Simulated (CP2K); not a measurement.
# PBE/DZVP-MOLOPT-SR-GTH (core potential) run of [SF3]+ (SMILES F[S+](F)F)

Aim: the vertical electron affinity of [SF3]+ at PBE/DZVP-MOLOPT-SR-GTH (core potential), from 2 runs. 

The calculation is run with CP2K 2026.2.

2 further runs of the same task are left out: 2 set aside as unsound or not needed.

**1. Starting point**

The species is [SF3]+ (4 atoms), meant as a singlet with charge +1. SMILES: `F[S+](F)F`. Geometry: relaxed at PBE0-D4/def2-TZVP.

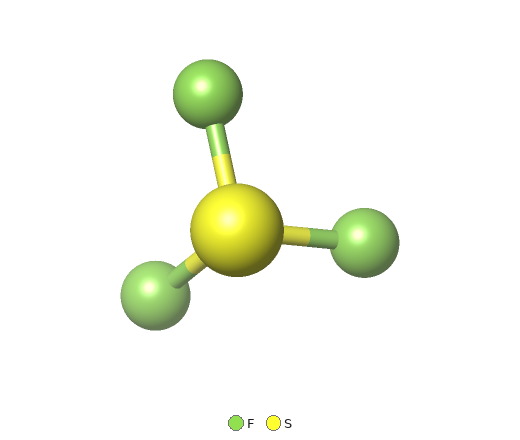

Viewed from a chosen angle; fluorine green, sulfur yellow.

**2. The energy at PBE/DZVP-MOLOPT-SR-GTH (core potential)**

File qs.inp:

```
&GLOBAL
  PROJECT qs
  RUN_TYPE ENERGY
  PRINT_LEVEL MEDIUM
&END

&FORCE_EVAL
  METHOD QUICKSTEP
  &DFT
    BASIS_SET_FILE_NAME BASIS_MOLOPT
    POTENTIAL_FILE_NAME GTH_POTENTIALS
    CHARGE 1
    &QS
      METHOD GPW
      EPS_DEFAULT 1.0E-10
    &END
    ! plane-wave cutoff in Ry
    &MGRID
      CUTOFF 400
      REL_CUTOFF 50
      NGRIDS 4
    &END
    ! cluster boundary conditions
    &POISSON
      PERIODIC NONE
      POISSON_SOLVER MULTIPOLE
    &END
    &SCF
      SCF_GUESS ATOMIC
      EPS_SCF 1.0E-06
      MAX_SCF 100
      ADDED_MOS 10
      &DIAGONALIZATION
        ALGORITHM STANDARD
      &END
      &MIXING
        METHOD BROYDEN_MIXING
        ALPHA 0.3
        NBUFFER 8
      &END
    &END
    ! functional
    &XC
      &XC_FUNCTIONAL PBE
      &END
    &END
    ! extra output
    &PRINT
      &MOMENTS
        PERIODIC F
        REFERENCE COM
        MAX_MOMENT 1
      &END
      &MO ON
        ENERGIES T
        OCCUPATION_NUMBERS T
        NDIGITS 6
        &EACH
          QS_SCF 0
        &END
        ADD_LAST NUMERIC
      &END
      &HIRSHFELD OFF
      &END
    &END
  &END
  &SUBSYS
    ! vacuum box
    &CELL
      ABC 8.2 9.3 8.8
      PERIODIC NONE
    &END
    &COORD
      SCALED T
      F    0.57124634   0.52766290   0.60199886
      S    0.54804512   0.50082527   0.43501023
      F    0.42875366   0.37836290   0.44218523
      F    0.43302805   0.62163710   0.39800114
    &END
    &KIND F
      BASIS_SET DZVP-MOLOPT-SR-GTH-q7
      POTENTIAL GTH-PBE-q7
    &END
    &KIND S
      BASIS_SET DZVP-MOLOPT-SR-GTH-q6
      POTENTIAL GTH-PBE-q6
    &END
  &END
&END
```

The run is started by

```
$ OMP_NUM_THREADS=1 cp2k.psmp qs.inp > qs.out
```

Log, shortened:

```text
CP2K| version string:                                       CP2K version 2026.2
[...]
 GLOBAL| Method name                                                        CP2K
[...]
 GLOBAL| Run type                                                         ENERGY
[...]
 DFT| Spin restricted Kohn-Sham (RKS) calculation                            RKS
 DFT| Multiplicity                                                             1
[...]
 DFT| Charge                                                                   1
[...]
 FUNCTIONAL| PBE:
 QS| Method:                                                                 GPW
[...]
 QS| Density cutoff [a.u.]:                                                200.0
[...]
 QS| Relative density cutoff [a.u.]:                                        25.0
[...]
                             - Atoms:                                          4
[...]
                             - Spherical basis functions:                     52
[...]
 Number of electrons:                                                         26
[...]
     1 NoMix/Diag. 0.30E+00    0.6     0.67004592       -82.4566010999 -8.25E+01
[...]
    16 Broy./Diag. 0.30E+00    0.8     0.00000071       -82.5536572166 -2.84E-07
  *** SCF run converged in    16 steps ***
[...]
  Overlap energy of the core charge distribution:               0.00000007805554
  Self energy of the core charge distribution:               -217.11685174770665
  Core Hamiltonian energy:                                     59.69408598398550
  Hartree energy:                                              90.85308752201652
  Exchange-correlation energy:                                -15.98397905297330
  Total energy:                                               -82.55365721662238
[...]
                     Mulliken Population Analysis
 #  Atom  Element  Kind  Atomic population                           Net charge
       1     F        1          6.995143                              0.004857
       2     S        2          5.014191                              0.985809
       3     F        1          6.995268                              0.004732
       4     F        1          6.995399                              0.004601
 # Total charge                             26.000000                  1.000000
[...]
  Dipole moment [Debye]
    X=  0.1218128E+01 Y= -0.1647954E+00 Z= -0.8490815E+00  Total=      1.4939652
 ENERGY| Total FORCE_EVAL ( QS ) energy [hartree]            -82.553657216622383
[...]
```

Wall time 14 s (1 thread of Arm Neoverse V2, shared host); peak memory 0.99 GiB.

**3. Doublet neutral SF3 at the same level**

File molecule.inp:

```
&FORCE_EVAL
 METHOD Quickstep
 &DFT
  BASIS_SET_FILE_NAME BASIS_MOLOPT
  POTENTIAL_FILE_NAME GTH_POTENTIALS
  CHARGE 0
  MULTIPLICITY 2
  SPIN_POLARIZED T
  &QS
   METHOD GPW
   EPS_DEFAULT 1.0E-10
  &END QS
  &MGRID
   CUTOFF 400
   REL_CUTOFF 50
   NGRIDS 4
  &END MGRID
  &POISSON
   PERIODIC NONE
   POISSON_SOLVER MULTIPOLE
  &END POISSON
  &SCF
   SCF_GUESS ATOMIC
   EPS_SCF 1.0E-05
   MAX_SCF 40
   &OT ON
    MINIMIZER DIIS
    PRECONDITIONER FULL_ALL
   &END OT
   &OUTER_SCF
    EPS_SCF 1.0E-05
    MAX_SCF 2
   &END OUTER_SCF
  &END SCF
  &XC
   &XC_FUNCTIONAL PBE
   &END XC_FUNCTIONAL
  &END XC
  &PRINT
   &MOMENTS
    PERIODIC F
    REFERENCE COM
    MAX_MOMENT 1
   &END MOMENTS
   &MO_CUBES
    NLUMO 2
    NHOMO -1
    WRITE_CUBE F
   &END MO_CUBES
   &HIRSHFELD OFF
   &END HIRSHFELD
  &END PRINT
 &END DFT
 &SUBSYS
  &CELL
   ABC [angstrom] 8.2 9.3 8.8
   PERIODIC NONE
  &END CELL
  &COORD
   SCALED T
   F    0.57124634   0.52766290   0.60199886
   S    0.54804512   0.50082527   0.43501023
   F    0.42875366   0.37836290   0.44218523
   F    0.43302805   0.62163710   0.39800114
  &END COORD
  &KIND F
   BASIS_SET DZVP-MOLOPT-SR-GTH-q7
   POTENTIAL GTH-PBE-q7
  &END KIND
  &KIND S
   BASIS_SET DZVP-MOLOPT-SR-GTH-q6
   POTENTIAL GTH-PBE-q6
  &END KIND
 &END SUBSYS
&END FORCE_EVAL

&GLOBAL
 PROJECT molecule
 RUN_TYPE ENERGY
 PRINT_LEVEL MEDIUM
&END GLOBAL
```

The run is started by

```
$ OMP_NUM_THREADS=1 cp2k.psmp molecule.inp > molecule.out
```

Log, shortened:

```text
CP2K| version string:                                       CP2K version 2026.2
[...]
 GLOBAL| Method name                                                        CP2K
[...]
 GLOBAL| Run type                                                         ENERGY
[...]
 DFT| Spin unrestricted (spin-polarized) Kohn-Sham calculation               UKS
 DFT| Multiplicity                                                             2
[...]
 DFT| Charge                                                                   0
[...]
 FUNCTIONAL| PBE:
 QS| Method:                                                                 GPW
[...]
 QS| Density cutoff [a.u.]:                                                200.0
[...]
 QS| Relative density cutoff [a.u.]:                                        25.0
[...]
                             - Atoms:                                          4
[...]
                             - Spherical basis functions:                     52
[...]
 Number of electrons:                                                         14
[...]
     1 OT DIIS     0.15E+00    1.1     0.09988421       -80.8820382574 -8.09E+01
[...]
    34 OT DIIS     0.15E+00    1.1     0.00000815       -82.7740154265 -1.27E-07
  *** SCF run converged in    34 steps ***
[...]
  Overlap energy of the core charge distribution:               0.00000007805554
  Self energy of the core charge distribution:               -217.11685174770665
  Core Hamiltonian energy:                                     60.63685651821667
  Hartree energy:                                              90.11542914044738
  Exchange-correlation energy:                                -16.40944941554703
  Total energy:                                               -82.77401542653408
[...]
                     Mulliken Population Analysis
 #  Atom  Element  Kind  Atomic population (alpha,beta) Net charge  Spin moment
       1     F        1         3.545203     3.549422    -0.094625    -0.004219
       2     S        2         3.333956     2.337721     0.328323     0.996235
       3     F        1         3.575334     3.563100    -0.138434     0.012234
       4     F        1         3.545508     3.549757    -0.095265    -0.004250
 # Total charge and spin       14.000000    13.000000    -0.000000     1.000000
[...]
 HOMO - LUMO gap [eV] :    6.985911
 ENERGY| Total FORCE_EVAL ( QS ) energy [hartree]            -82.774015426534078
[...]
```

It took 40 s on 1 thread of Arm Neoverse V2, shared host; peak memory 0.73 GiB.

**4. Outcome**

Level: PBE/DZVP-MOLOPT-SR-GTH (core potential).

| quantity | value |
| --- | --- |
| singlet [SF3]+: total energy | -82.55366 Eh |
| singlet [SF3]+: HOMO energy | -17.41 eV |
| singlet [SF3]+: LUMO energy | -10.12 eV |
| singlet [SF3]+: HOMO–LUMO gap | 7.29 eV |
| doublet neutral SF3: total energy | -82.77402 Eh |
| doublet neutral SF3: dipole moment | 0.30 D |
| doublet neutral SF3: HOMO energy (highest over α and β) | -1.81 eV |
| doublet neutral SF3: LUMO energy (lowest over α and β) | -1.66 eV |
| doublet neutral SF3: ⟨S²⟩ | 0.755 |
| vertical electron affinity (to the doublet neutral) | 5.996 eV |

At fixed nuclei the extra electron is bound by 6.00 eV (579 kJ/mol).
